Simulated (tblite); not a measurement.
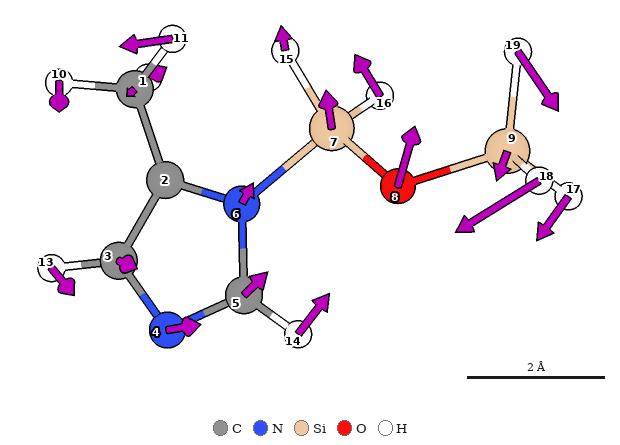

This is a relaxation of C$_{4}$H$_{10}$N$_{2}$OSi$_{2}$. The starting structure is drawn; purple arrows show the displacements, at their true length. The two geometries are superimposed by the best rigid fit.

Style: ball-and-stick. Shown at a tilt.

The calculation used GFN2-xTB geometry optimisation, gas phase (tblite). 

> What did the optimiser do to the structure, and how much energy did it gain?

After 164 geometry steps the energy has fallen by 0.941 eV. The atom that moves furthest after the best rigid fit is an H atom (1.48 Å). By element the largest moves are H 1.48 Å, O 1.13 Å, Si 0.65 Å, N 0.62 Å, C 0.52 Å. Some distances before and after: Si–Si 2.871 → 3.215 Å, O–Si 1.700 → 1.604 Å, O–Si 1.693 → 1.628 Å, N–Si 1.813 → 1.749 Å. Among the angles between lasting bonds that change: Si–O–Si 115.6° → 168.4°, O–Si–H 113.8° → 104.2°, H–Si–H 108.6° → 116.3°. Among other motions, torsion angles change about C–C by about 40°.

Timing: the GFN2-xTB geometry optimisation behind this (19 atoms in its input) needed 1.6 s of wall time on one thread of Arm Neoverse V1, with a peak memory of 0.18 GiB. The host was shared with other jobs, which can slow a run.
